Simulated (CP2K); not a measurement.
# PM3 run of CH3ClMgO (SMILES C[O][Mg][Cl])

Aim: the energy difference between two shapes of CH3ClMgO at PM3, from 2 runs. 

The calculation is run with CP2K 2026.2.

1 further run of the same task is left out (set aside as unsound or not needed).

**1. The molecule**

CH3ClMgO: 7 atoms, total charge 0, spin state singlet. SMILES: `C[O][Mg][Cl]`. Geometry: a GFN2-xTB relaxation, a rough one for these elements and not checked as a minimum.

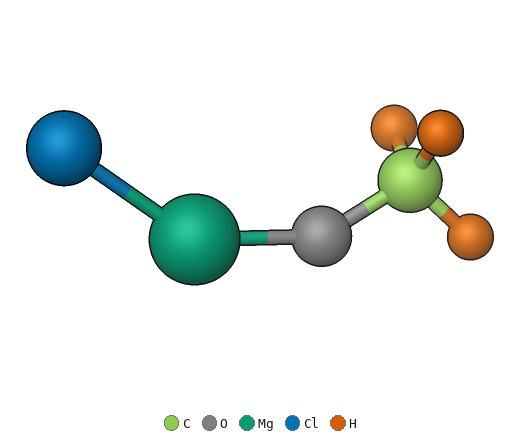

The structure, seen from a chosen angle (carbon green, oxygen grey, magnesium teal, chlorine blue, hydrogen orange).

**2. The energy at PM3**

Contents of gas.inp:

```
&global
   project gas
   run_type ENERGY
   print_level MEDIUM
&end global

&force_eval
   method Quickstep
   &dft
      charge 0
      multiplicity 1
      &qs
         method PM3
         eps_default 1.0E-10
         &se
            &coulomb
               cutoff [angstrom] 50
               rc_range [angstrom] 0
            &end coulomb
            &exchange
               cutoff [angstrom] 50
               rc_range [angstrom] 0
            &end exchange
         &end se
      &end qs
      &poisson
         periodic NONE
         poisson_solver ANALYTIC
      &end poisson
      &scf
         scf_guess ATOMIC
         eps_scf 1.0E-06
         max_scf 100
         added_mos 4
         &diagonalization
            algorithm STANDARD
         &end diagonalization
         &mixing
            method DIRECT_P_MIXING
            alpha 0.4
         &end mixing
      &end scf
      &print
         &moments
            periodic F
            reference COM
            max_moment 1
         &end moments
         &mo ON
            energies T
            occupation_numbers T
            ndigits 6
            &each
               qs_scf 0
            &end each
            add_last NUMERIC
         &end mo
         &hirshfeld OFF
         &end hirshfeld
      &end print
   &end dft
   &subsys
      &cell
         abc [angstrom] 19.9 20.1 17.6
         periodic NONE
      &end cell
      &coord
         C     10.914885    11.554775     9.030630
         O     10.757555    10.184535     9.164460
         Mg     9.818665     8.771195     8.961510
         Cl     7.985745     7.994125     8.263090
         H     10.841925    11.870355     7.982290
         H     10.170245    12.105875     9.617710
         H     11.914255    11.813475     9.404560
      &end coord
   &end subsys
&end force_eval
```

On the command line:

```sh
$ OMP_NUM_THREADS=1 cp2k.psmp -i gas.inp -o gas.out
```

Standard output:

```text
CP2K| version string:                                       CP2K version 2026.2
[...]
 GLOBAL| Method name                                                        CP2K
[...]
 GLOBAL| Run type                                                         ENERGY
[...]
                             - Atoms:                                          7
[...]
                             - Spherical basis functions:                     19
[...]
 Number of electrons:                                                         22
[...]
     1 P_Mix/Diag. 0.40E+00    0.0     0.81320722       -25.0962212058 -2.51E+01
[...]
    18 DIIS/Diag.  0.26E-06    0.0     0.00000100       -29.4214515896 -9.45E-12
  *** SCF run converged in    18 steps ***
  Core-core repulsion energy [eV]:                            980.20960699430259
  Core Hamiltonian energy [eV]:                             -1261.18676757195658
  Two-electron integral energy [eV]:                        -1039.24250448759290
  Electronic energy [eV]:                                   -1780.80801981575337
  Total energy [eV]:                                         -800.59841282145044
  Atomic reference energy [eV]:                               797.08626211674755
  Heat of formation [kcal/mol]:                               -80.99212573563130
[...]
 SE_DIPOLE| Moment [Debye]         -3.73145988      -0.97494856      -1.51801811
 SE_DIPOLE| Derivative [a.u.]       0.00000000       0.00000000       0.00000000
 ENERGY| Total FORCE_EVAL ( QS ) energy [hartree]            -29.421451589591051
[...]
```

It took 1.1 s on 1 thread of Intel Xeon Platinum 8375C at 2.90GHz (Ice Lake), shared host; peak memory 0.19 GiB.

**3. The distorted shape at the same level**

Contents of qs.inp:

```
&GLOBAL
    PROJECT qs
    RUN_TYPE ENERGY
    PRINT_LEVEL MEDIUM
&END GLOBAL

&FORCE_EVAL
    METHOD QUICKSTEP
    &DFT
        CHARGE 0
        MULTIPLICITY 1
        &QS
            METHOD PM3
            EPS_DEFAULT 1.0E-10
            &SE
                &COULOMB
                    CUTOFF [angstrom] 50
                    RC_RANGE [angstrom] 0
                &END COULOMB
                &EXCHANGE
                    CUTOFF [angstrom] 50
                    RC_RANGE [angstrom] 0
                &END EXCHANGE
            &END SE
        &END QS
        # no periodic images
        &POISSON
            PERIODIC NONE
            POISSON_SOLVER ANALYTIC
        &END POISSON
        # self-consistent field
        &SCF
            SCF_GUESS ATOMIC
            EPS_SCF 1.0E-06
            MAX_SCF 100
            ADDED_MOS 4
            &DIAGONALIZATION
                ALGORITHM STANDARD
            &END DIAGONALIZATION
            &MIXING
                METHOD DIRECT_P_MIXING
                ALPHA 0.4
            &END MIXING
        &END SCF
        &PRINT
            &MOMENTS
                PERIODIC F
                REFERENCE COM
                MAX_MOMENT 1
            &END MOMENTS
            &MO ON
                ENERGIES T
                OCCUPATION_NUMBERS T
                NDIGITS 6
                &EACH
                    QS_SCF 0
                &END EACH
                ADD_LAST NUMERIC
            &END MO
            &HIRSHFELD OFF
            &END HIRSHFELD
        &END PRINT
    &END DFT
    # structure
    &SUBSYS
        &CELL
            ABC [angstrom] 19.9 20.1 17.7
            PERIODIC NONE
        &END CELL
        &COORD
            C     10.950507    11.564563     9.066242
            O     10.809183    10.170774     9.246866
            Mg     9.886644     8.775088     9.046532
            Cl     7.977263     7.980673     8.334688
            H     10.879144    11.844142     8.019555
            H     10.188514    12.119328     9.680444
            H     11.922737    11.801732     9.435347
        &END COORD
    &END SUBSYS
&END FORCE_EVAL
```

On the command line:

```sh
$ OMP_NUM_THREADS=1 cp2k.psmp -i qs.inp > qs.out 2>&1
```

Standard output:

```text
CP2K| version string:                                       CP2K version 2026.2
[...]
 GLOBAL| Method name                                                        CP2K
[...]
 GLOBAL| Run type                                                         ENERGY
[...]
                             - Atoms:                                          7
[...]
                             - Spherical basis functions:                     19
[...]
 Number of electrons:                                                         22
[...]
     1 P_Mix/Diag. 0.40E+00    0.0     0.81073075       -25.1116721618 -2.51E+01
[...]
    19 DIIS/Diag.  0.15E-06    0.0     0.00000018       -29.4141190078 -4.09E-13
  *** SCF run converged in    19 steps ***
  Core-core repulsion energy [eV]:                            973.44981258024291
  Core Hamiltonian energy [eV]:                             -1261.27332032365848
  Two-electron integral energy [eV]:                        -1025.15075076291100
  Electronic energy [eV]:                                   -1773.84869570511410
  Total energy [eV]:                                         -800.39888312487119
  Atomic reference energy [eV]:                               797.08626211674755
  Heat of formation [kcal/mol]:                               -76.39086125922179
[...]
 SE_DIPOLE| Moment [Debye]         -4.20759158      -1.34510755      -1.57874480
 SE_DIPOLE| Derivative [a.u.]       0.00000000       0.00000000       0.00000000
 ENERGY| Total FORCE_EVAL ( QS ) energy [hartree]            -29.414119007843972
[...]
```

It took 0.97 s on 1 thread of Intel Xeon Platinum 8375C at 2.90GHz (Ice Lake), shared host; peak memory 0.18 GiB.

**4. Summary of results**

At PM3:

```
                              quantity           value
             first shape: total energy    -29.42145 Eh
            first shape: dipole moment          4.14 D
              first shape: HOMO energy       -10.11 eV
              first shape: LUMO energy        -1.82 eV
            first shape: HOMO–LUMO gap         8.28 eV
        first shape: heat of formation  -81.0 kcal/mol
         distorted shape: total energy    -29.41412 Eh
        distorted shape: dipole moment          4.69 D
          distorted shape: HOMO energy        -9.97 eV
          distorted shape: LUMO energy        -1.84 eV
        distorted shape: HOMO–LUMO gap         8.13 eV
    distorted shape: heat of formation  -76.4 kcal/mol
energy change with the atoms displaced        0.200 eV
```

In words: With the atoms displaced the energy rises by 0.20 eV (4.6 kcal/mol). The first shape isn't relaxed at this level, so the change isn't measured from a minimum.
